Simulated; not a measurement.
# Relaxation around F on the O site in BaHfO₃

F on the O site in BaHfO₃, a crystal with space group Pm3̄m: neutral, in a supercell of 60 atoms whose total spin moment was set to 1 μB. The atoms were relaxed with PBEsol.

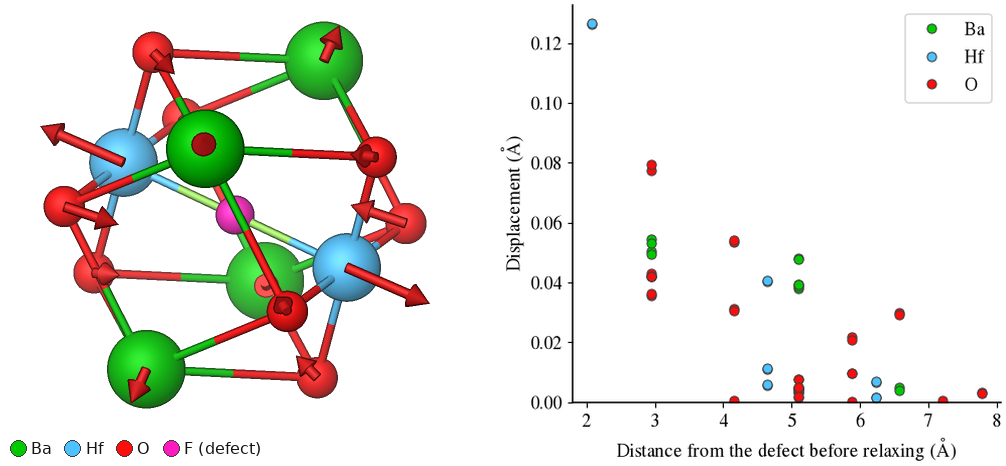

Left: the surroundings of the defect before relaxing, with arrows 12 times as long as the displacements. Right: how far each other atom moves.

The nearest neighbours of the F atom are two Hf. Their distance from it grows from 2.08 to 2.21 Å on average. The largest displacement of another atom is 0.13 Å; beyond 4.2 Å, half the shortest distance between a defect and its periodic image, no atom moves by more than 0.05 Å.

The run (relaxation of atoms, PBEsol, spin-polarised, Ba12Hf12O35F, 60 atoms, k-mesh 1×1×1, cutoff 420 eV) took 3 min on 4 threads of Arm Neoverse V2, shared host.
